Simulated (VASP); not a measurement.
# Ta2Ge: pressure against volume, fitted and tested on a withheld row

System: Ta2Ge, 2 Ta and 1 Ge in the cell, space group P4/mmm. From the study “Ta2Ge: structure and properties in VASP”.

Method: PBEsol; plane waves and PAW (Ta_pv, Ge_d); invented cell (VASP 6.6.1). Settings shared by all rows: PAW datasets (Ta_pv, Ge_d), PAW release PBE 64, 10×10×4 k-mesh, ENCUT 410 eV, ISMEAR -1, SIGMA 0.05 eV. The k-sampling is coarse for a metal, so the Fermi level, pressures and the shape of the cell carry errors. All values are for a static lattice at zero temperature.

Each row is one run; the cell is scaled evenly and the fractional positions agree within 0.0002.

The table, with one value held back:

```
volume (Å³/atom)  pressure (GPa)
          18.315            9.78
          18.704            6.23
          19.094            3.01
          19.484            0.10
          19.873               ?
          20.263           -5.00
          20.653           -7.14
```

Q: Choose a law, fit it, and give the withheld pressure (volume = 19.873 Å³/atom).

**Law.** The bulk modulus is B = −dP/d ln V, and it changes with volume, so the pressure is fitted as a parabola in u = ln(V/19.484). In symbols, P = c0 + c1 u + c2 u², with pressure in GPa.

**Fit.** Least squares on 6 rows gives c0 = 0.077763, c1 = -139.831 and c2 = 272.245.

```
volume (Å³/atom)          u  computed     fit  computed − fit
          18.315  -0.061873      9.78   9.772           0.008
          18.704  -0.040856      6.23   6.245          -0.015
          19.094  -0.020219      3.01   3.016          -0.006
          19.484          0      0.10   0.078           0.022
          20.263   0.039203     -5.00  -4.986          -0.014
          20.653   0.058267     -7.14  -7.145           0.005
```

At V = 19.484, where u = 0, the slope gives B = −dP/d ln V = 140 GPa. The fit crosses zero pressure at u = 5.6e-4, V = 19.49 Å³/atom.

Shape and fractional positions are held, so this modulus can lie above that of a cell free to relax.

**Prediction.** At volume = 19.873 Å³/atom, u = 0.019768, so the law predicts -2.580 GPa. The computed value is -2.63 GPa, 0.050 below the prediction (1.9 % of it). The row lies between fitted rows, so this is an interpolation. The miss is 3.7 times the rms residual of the fit, 0.013.

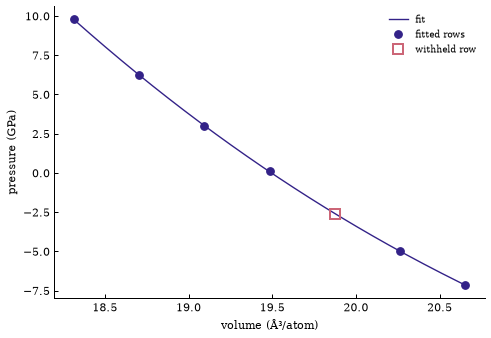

The rows, the fitted law and the withheld row.

Measured cost of this study's runs, whether or not they are used above (VASP, SCF, PBEsol, Ta2Ge, 3 atoms, k-mesh 10×10×4, cutoff 410 eV): 7 runs, 36 to 44 s each, on 1 MPI rank of Intel Xeon 6975P-C (Granite Rapids), shared host.

[Lines on the potential files, build, host, timing and source positions are cut from VASP's logs without a mark.]

[Logs are printed without paths, hosts, clocks, repeated set-up lines and the standing remarks that a program may print on its own settings, such as how far it seeks lower states.]

[Hosts, paths, dates, database ids (printed as entryN), source tags and the programs' standing remarks are cut or masked in the printed files.]

[A measured line is paired with the nearest computed mode of its activity, which favours agreement.]

[In band tables of VASP the shares of atoms and orbitals are scaled to a sum of 1 inside the atoms' spheres.]
